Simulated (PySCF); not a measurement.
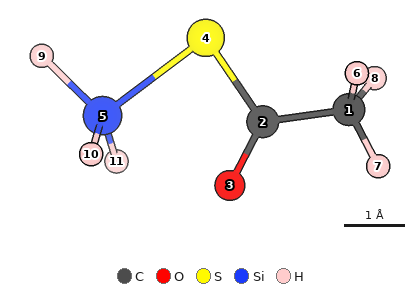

Fig. 1: The input geometry (ball-and-stick view, seen at a tilt; atoms are numbered from 1 in the order of the input). Bond lengths as drawn: C–C 1.49 Å, C–H 1.09 Å, C–O 1.22 Å, C–S 1.73 Å, H–Si 1.45 to 1.46 Å and S–Si 2.20 Å.

Run report: C2H6OSSi, NMR shielding calculation

System: C2H6OSSi.
Method: GIAO PBE0/pcSseg-1 NMR shielding, non-relativistic, gas phase (PySCF 2.14.0).

The geometry comes from this level: GFN2-xTB. It belongs to a series of runs on one base structure; here: H on C replaced by SSiH3. Figures and captions count atoms from 1; the log counts them from 0 in places.

## The input
```
{"job": {"kind": "nmr", "xc": "PBE0", "basis": "pcSseg-1"}, "charge": 0, "multiplicity": 1}
C     -2.012355     0.357066     0.530638
C     -0.583520     0.175289     0.139861
O     -0.076685     0.605407    -0.878234
S      0.423925    -0.720444     1.230246
Si     2.095378    -0.403476    -0.168463
H     -2.062544     0.871685     1.488287
H     -2.540141     0.930004    -0.228084
H     -2.480040    -0.617754     0.654718
H      3.149478    -1.108911     0.559492
H      2.345786     1.024657    -0.184400
H      1.746142    -1.110854    -1.385094
```

The first line tells a small driver script what to run in PySCF; the rest is the geometry in Å.

Machine: 1 CPU thread, shared host.

Command:
```bash
OMP_NUM_THREADS=1 python <driver script> task.json out
```

## Output
```
coarse grid: 10232 points
cycle   1  E = -842.1154827931  dE =  5.783e-01  |g| = 7.469e-01  |ddm| = 3.006e+00
cycle   2  E = -841.7247914500  dE =  3.907e-01  |g| = 1.602e+00  |ddm| = 2.016e+00
cycle   3  E = -842.2179677014  dE = -4.932e-01  |g| = 1.629e-01  |ddm| = 1.616e+00
cycle   4  E = -842.2240942653  dE = -6.127e-03  |g| = 6.258e-02  |ddm| = 2.473e-01
cycle   5  E = -842.2249907494  dE = -8.965e-04  |g| = 1.710e-02  |ddm| = 7.760e-02
cycle   6  E = -842.2250603962  dE = -6.965e-05  |g| = 4.697e-03  |ddm| = 2.045e-02
cycle   7  E = -842.2250663417  dE = -5.945e-06  |g| = 8.471e-04  |ddm| = 6.648e-03
final grid: 89528 points
cycle   8  E = -842.2663515935  dE = -5.684e-06  |g| = 1.132e-02  |ddm| = 2.103e-02
cycle   9  E = -842.2662978157  dE =  5.378e-05  |g| = 2.049e-02  |ddm| = 2.196e-02
cycle  10  E = -842.2663744514  dE = -7.664e-05  |g| = 2.532e-03  |ddm| = 1.506e-02
cycle  11  E = -842.2663759084  dE = -1.457e-06  |g| = 2.913e-04  |ddm| = 2.761e-03
cycle  12  E = -842.2663759292  dE = -2.081e-08  |g| = 1.055e-04  |ddm| = 4.493e-04
cycle  13  E = -842.2663759321  dE = -2.889e-09  |g| = 1.273e-05  |ddm| = 1.247e-04
cycle  14  E = -842.2663759322  dE = -3.911e-11  |g| = 2.816e-06  |ddm| = 1.377e-05
```

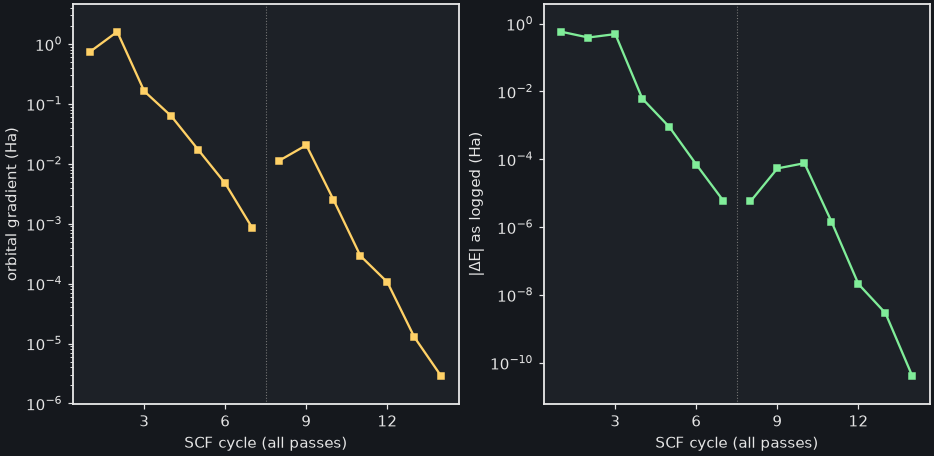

Fig. 2: Convergence of the self-consistent field: orbital gradient and size of the energy change against the SCF cycle. The dotted line marks the change from a coarse to the final integration grid. The first 7 cycles use a coarse grid, the final grid takes over at cycle 8, and the field converges after 14 cycles in all.

```
converged SCF energy = -842.2663759322

GIAO shielding tensors (ppm)
atom      isotropic    diamagn.    paramagn.     s11        s22        s33       span
  0 C      154.158     250.326     -96.169    131.302    135.683    195.488     64.185
  1 C      -24.246     257.530    -281.776    -95.483    -77.149     99.893    195.375
  2 O     -296.649     404.037    -700.686   -789.299   -336.086    235.438   1024.737
  3 S      387.585    1059.558    -671.973     55.367    293.119    814.269    758.902
  4 Si     421.330     878.211    -456.881    364.702    444.758    454.529     89.827
  5 H       28.964      28.963       0.001     25.518     28.670     32.703      7.184
  6 H       29.392      28.925       0.467     25.482     27.499     35.195      9.713
  7 H       28.963      29.097      -0.133     25.514     28.679     32.697      7.183
  8 H       27.479      28.227      -0.748     24.387     25.123     32.927      8.541
  9 H       27.170      28.956      -1.786     23.441     25.349     32.720      9.279
 10 H       27.170      29.003      -1.833     23.441     25.348     32.720      9.279
```

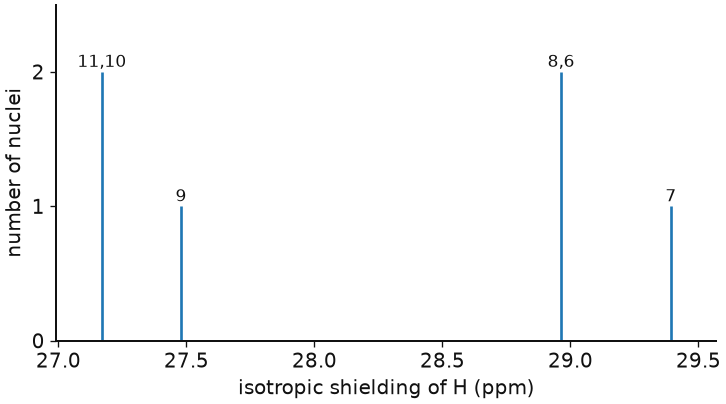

Fig. 3: Isotropic shieldings of the hydrogen nuclei in this fixed geometry, labelled by atom number; shielding grows to the right, so chemical shift grows to the left. The least shielded is H11 (27.2 ppm), the most shielded H7 (29.4 ppm).

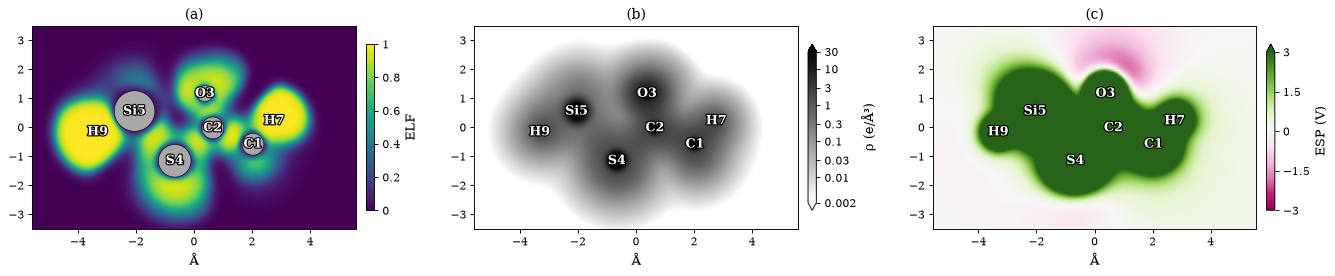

Fig. 4: (a) ELF; (b) total electron density; (c) electrostatic potential on the plane of atoms C1, C2 and O3. Grey discs, where drawn, cover atomic cores. Atoms in the plane: C, O, S, Si and H. C–O (1.22 Å): ρ at the midpoint is about 3.2 e/Å³; the ELF peaks at about 0.85 between the atoms (a double or triple bond). C–C (1.49 Å): ρ is about 1.8 e/Å³ halfway; the ELF peaks at about 0.95 between the atoms (a covalent bond). C–S (1.73 Å): ρ is about 1.4 e/Å³ halfway; the ELF peaks at about 0.90 between the atoms (localised, shared-pair bonding).

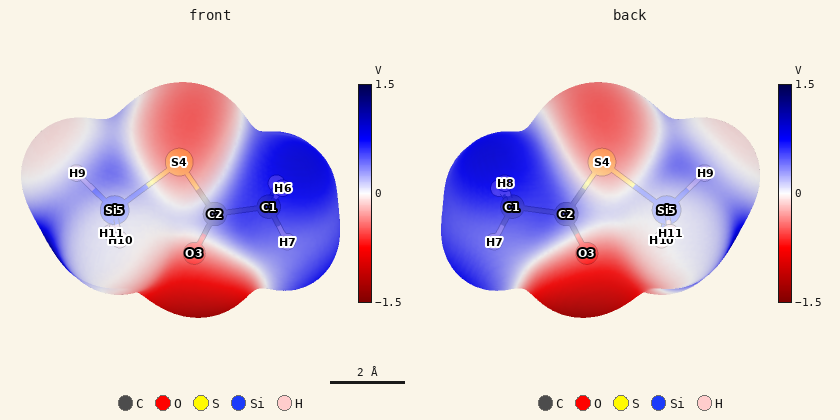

Fig. 5: The electrostatic potential painted on the density surface at 0.001 e/bohr³, seen face on and from behind; red is negative and blue positive. Its dipole moment is 1.11 D.

## Key numbers

- outcome: converged
- total energy: −842.266376 hartree
- HOMO: −7.78 eV
- LUMO: −0.75 eV
- dipole moment: 1.11 D
- isotropic shielding, C: −24.2 to 154.2 ppm
- isotropic shielding, O: −296.6 ppm
- isotropic shielding, S: 387.6 ppm
- isotropic shielding, Si: 421.3 ppm
- isotropic shielding, H: 27.2 to 29.4 ppm
- wall time: 11 s
- peak memory: 0.58 GiB

Hardware used: one thread of Intel Xeon 6975P-C. The machine was shared with other jobs.
